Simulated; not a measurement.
# honeycomb BAs bilayer: electron bands in an electric field

Honeycomb BAs bilayer, a = 3.372 Å in the plane. Calculated with the PBE functional (a plane-wave cutoff of 420 eV and 18 × 18 × 1 k-points). The field stands at right angles to the layer. Each panel has its zero at its own valence-band top.

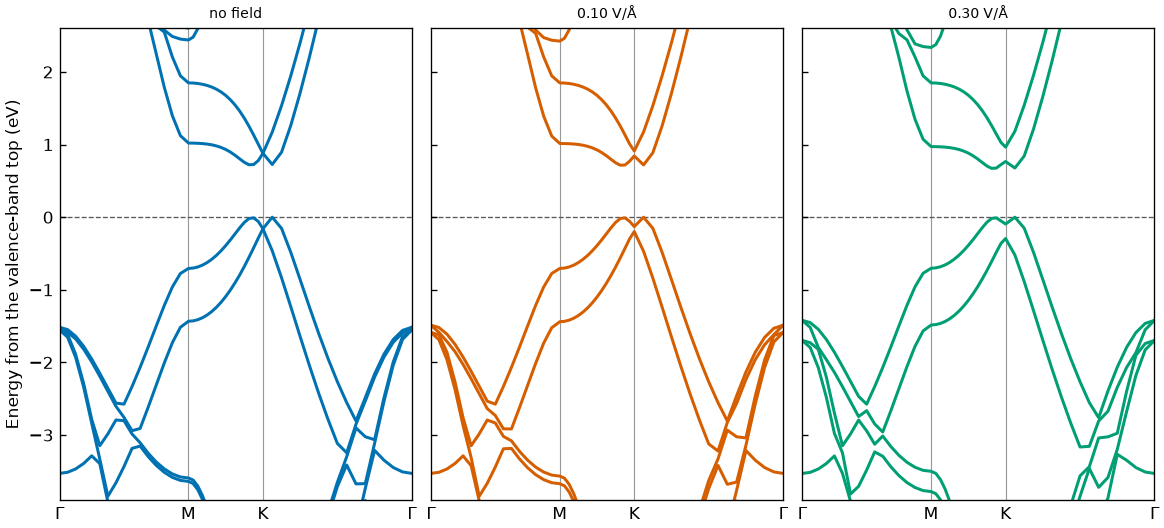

| field | gap on the path (eV) | smallest vertical gap (eV) | valence top | conduction bottom |
| --- | --- | --- | --- | --- |
| no field | 0.72 | 0.73 | between K and Γ (about 6 % of the way from K) | between K and M (about 19 % of the way from K) |
| 0.10 V/Å | 0.72 | 0.72 | between K and Γ (about 6 % of the way from K) | between K and M (about 19 % of the way from K) |
| 0.30 V/Å | 0.67 | 0.68 | between K and Γ (about 6 % of the way from K) | between K and M (about 19 % of the way from K) |

The gap on this path is largest with no field, 0.72 eV, and smallest with 0.30 V/Å, 0.67 eV. Gaps from PBE tend to fall short of measured ones, often by a third or more. Spin–orbit coupling isn't included.

Measured cost of the runs behind these results (PBE-D3(BJ), BAs, 4 atoms, k-mesh 18×18×1, cutoff 420 eV), all on 2 threads of Arm Neoverse N1, shared host:

| run | runs | wall time |
| --- | --- | --- |
| SCF, bands and DOS | 1 | 25 s |
| SCF and bands | 2 | 26 to 27 s each |
